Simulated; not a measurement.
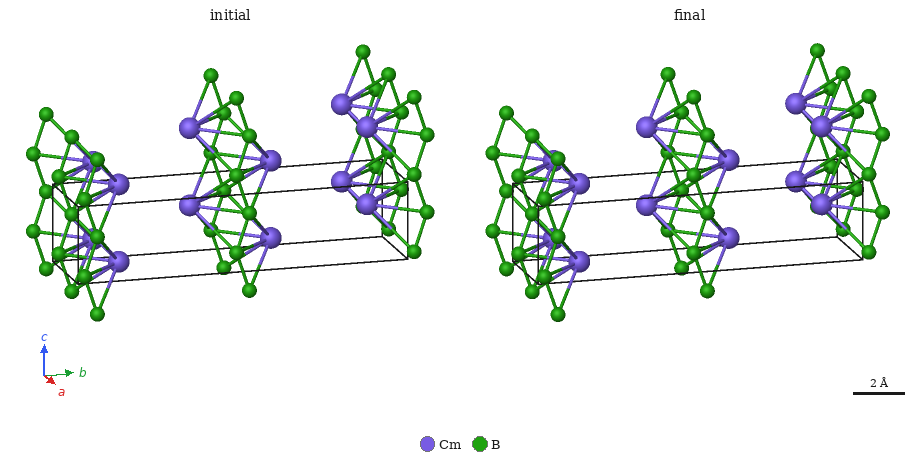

The structure of a crystal of CmB (built on the CrB type) (coarse preliminary run) before (left) and after (right) a relaxation, at one scale.

A ball-and-stick model of the conventional cell (2 times the calculation's cell), repeated 1 × 1 × 2 with one cell outlined, seen slightly off an axis. Lengths and directions refer to the drawn axes.

Case: volume 19.397 Å^3/atom.

Theory: DFT PBE+U, scalar-relativistic, plane waves, PAW.

Input
```yaml
crystal:
  lattice:
    - [1.8059942119, -6.7913197992, 0.0]
    - [1.8059942119, 6.7913197992, 0.0]
    - [0.0, 0.0, 3.1629337361]
  atoms:
    - { symbol: Cm, position: [0.8770621573, 0.1229378427, 0.25], spin: 7.43 }
    - { symbol: Cm, position: [0.1229378427, 0.8770621573, 0.75], spin: 7.43 }
    - { symbol: B, position: [0.5195570484, 0.4804429516, 0.25] }
    - { symbol: B, position: [0.4804429516, 0.5195570484, 0.75] }
basis:
  ecutwfc: 420
  ecutrho_ratio: 4
kpoints:
  mp_grid: { grid: [6, 6, 6] }
hamiltonian:
  xc: pbe
  hubbard:
    sites:
      - { species: Cm, l: f, u_eff: 2.0, starting_ns: start.occupation_matrices }
    ns_hold: { iters: 6 }
scf:
  occupations: { method: gaussian, width: 0.05 }
  lower_state_search: "off"
output:
  forces: true
  stress: true
  eigenvalues: true
  populations: true
magnetization:
  spin_polarized: true
relax:
  f_tol: 0.04
  max_steps: 40
  cell: { stress_tol: 0.4, fix: [volume] }
```

Run as
```bash
dft run input.yaml --threads 2 --pin off --max-ram 3072MiB --backend cpu --events-out ev --progress --plain --runs-dir out
```

### Describe what moved and what it gained.

After 2 accepted moves (4 points after the start) the energy has fallen by 5.4 meV per atom. The largest force component goes from 0.34 to 0.032 eV/Å. The pressure goes from 1.53 to −0.26 GPa. The line search rejected the trial step at point 1 of the run. At 1 point the geometry stayed and the basis and grid were re-selected for the new cell (energy shift of less than 0.05 meV per atom at most each time). The largest moves relative to the cell, 0.045 Å, are those of Cm1 and Cm2. Cm1 goes along +b. By element the largest moves are Cm 0.045 Å, B 0.018 Å. The drawn cell changes at constant volume: a 3.612 → 3.638 Å (+0.7 %), b 13.583 → 13.368 Å (−1.6 %), c 3.163 → 3.191 Å (+0.9 %). Near-neighbour distances that change, for instance: Cm1–B3 2.647 → 2.680 Å, Cm1–Cm1 3.163 → 3.191 Å, B3–B4 1.668 → 1.691 Å, Cm1–B4 2.781 → 2.799 Å. The space group stays Cmcm (No. 63). The run may lie on a higher electronic state than the lowest, so the end point isn't shown to be the ground-state structure. The run took 72 s on 2 threads of Arm Neoverse V1, with other jobs on the host, peak memory 0.64 GiB.
